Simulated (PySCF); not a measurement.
# C$_{3}$H$_{12}$OSi$_{3}$ (SMILES C=CCO[SiH2][SiH2][SiH3]): what the fields show

```xyz
19

C    -1.9650    1.1626    0.3363
C    -2.3719    0.0251    0.7930
C    -2.0001   -1.2117    0.0773
O    -0.5977   -1.1715   -0.1226
Si    0.1416   -0.7419   -1.5274
Si    2.3204   -0.4590   -0.8176
Si    2.6134    1.1084    0.8832
H    -1.9790    2.1865    0.8596
H    -1.6424    1.2443   -0.6701
H    -2.7064   -0.0547    1.8419
H    -2.1384   -2.0943    0.6152
H    -2.5786   -1.3326   -0.9145
H     0.1255   -1.7305   -2.5476
H    -0.4020    0.5435   -2.1838
H     2.8193    0.2474   -1.9915
H     3.1517   -1.6639   -0.8095
H     3.6497    1.0119    1.9332
H     1.4035    1.1343    1.7746
H     2.5616    2.3885    0.2985
```

Geometry: GFN2-xTB, MD frame at 250 fs, 400 K.

These are results of PySCF 2.14.0, PBE0/pcSseg-1, SCF density, gas phase, non-relativistic, not measurements.

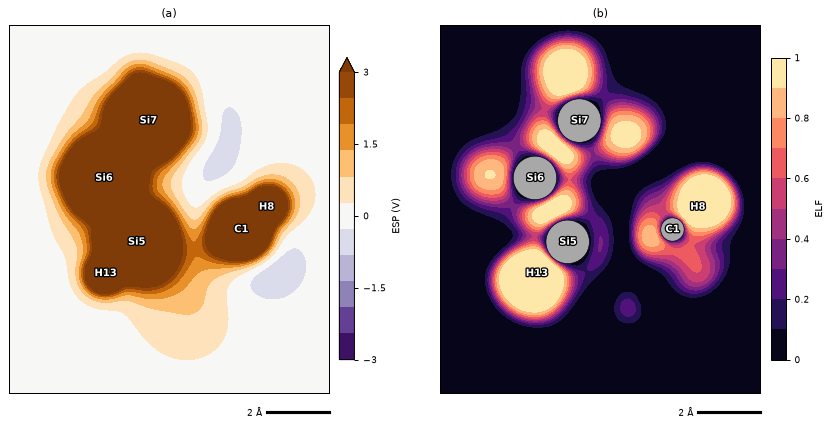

Figure 1. (a) electrostatic potential; (b) ELF on the plane of atoms Si5, Si6 and Si7. Grey discs cover the atomic cores in the ELF map.

Interpret the plot.

The section cuts through C, Si and H sites.
Si–Si (2.31 Å): the ELF peaks at about 1 between the atoms, as expected for a shared electron pair.
Si–H (1.42 Å): the ELF climbs to about 1 towards the hydrogen, as it does in any bond to H.
In this plane, outside the dense part of the molecule, the potential is most negative (−0.5 V) near C1.

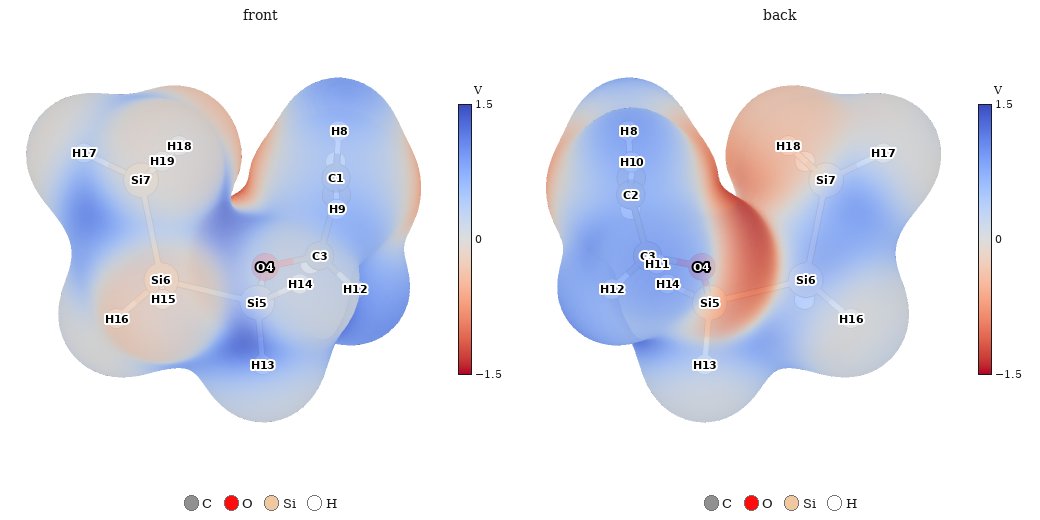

Figure 2. The electrostatic potential painted on the density surface at 0.002 e/bohr³, seen from the front and from behind; red is negative and blue positive.

Describe the electrostatic potential map.

The most negative region (about −1.2 V, or −28 kcal/mol for a unit charge) lies over O4, the most positive (about +1.2 V, or +28 kcal/mol for a unit charge) over Si5. O4 is a likely acceptor of a hydrogen bond.

Time and hardware: the PBE0/pcSseg-1 NMR shielding run behind this (19 atoms in its input) took 1.7 min (wall time) on one thread (processor not recorded).
